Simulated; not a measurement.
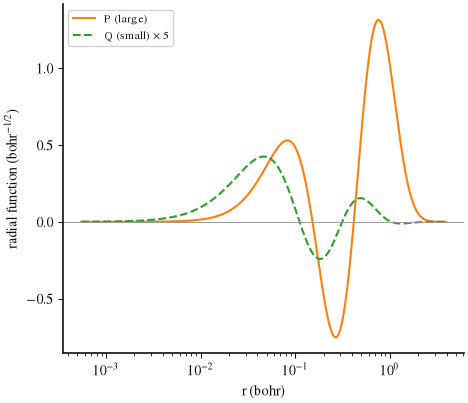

System: the uranium ion U¹⁵⁺, configuration [Xe] 4f14 5d7 6s2 (5d3/2: 4, 5d5/2: 3). Method: Dirac Kohn-Sham, LDA (Slater exchange, Perdew-Wang correlation), spin-unpolarised, spherical densities, point nucleus; computed with the in-house radial solver.

```
Z 92
configuration [Xe] 4f14 5d7 6s2 6p0 7s0 5f0
relativity Dirac
functional lda,pw
spin unpolarised
j_filling energy
nucleus point
c 137.035999084
```

The plot shows the large and small radial components of the 5d3/2 spinor.

> Read the plot.

The spinor has κ = 2: the large component has l = 2 and 2 radial nodes (r = 0.153 and 0.417 bohr), the small one has l = 1. The small component carries 0.085 % of the norm; ⟨r⟩ = 0.811 bohr and the eigenvalue is −357.0 eV.

The run behind this needed 0.18 s of wall time on one thread (processor not recorded).
